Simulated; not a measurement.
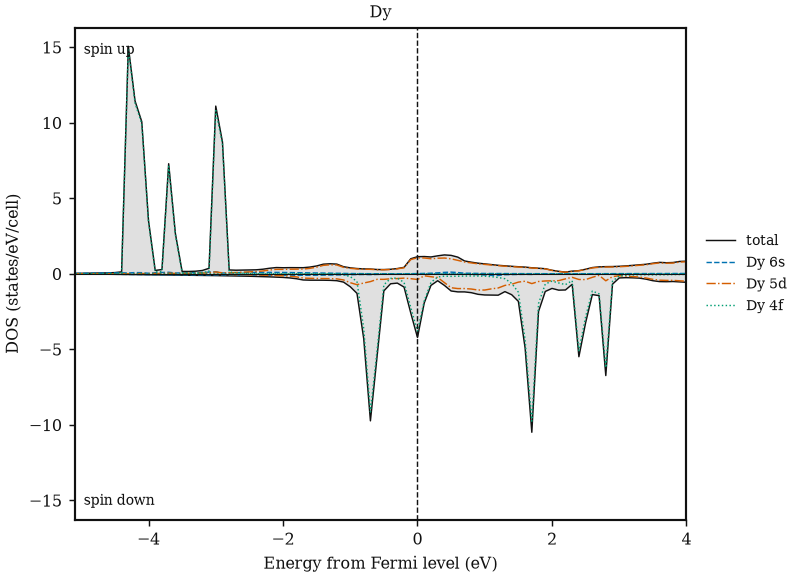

Describe the figure.

Density of states of Dy, space group Im-3m (No. 229), 1 atom in the cell, bcc type. Level of theory: DFT r2SCAN, scalar-relativistic, plane waves, PAW, spin-polarised, 14×14×14 k mesh. Energies are counted from the Fermi level. The partial curves are projected on Löwdin-orthogonalised atomic shells. Spin-down states are drawn negative.

It is a metal. The density of states at the Fermi level isn't well fixed here: it changes fast, and within 0.3 eV it runs from 0.96 to 5.3 per eV and cell. The two spin channels differ: the cell has a net moment of 4.8 μB, with spin up in the majority. Over the range shown, the centre of the Dy 4f weight lies 1.4 eV below the Fermi level, and about 65 % of the shell is filled. The centres of the two spins are 4.8 eV apart (the exchange splitting).

The run may have settled in a state above the lowest, so this need not be the ground state. Spin-orbit coupling is left out, which matters for Dy.

Run time: the r2SCAN single point behind this took 2.9 min of wall time on 2 threads (processor not recorded). The program was a development build.
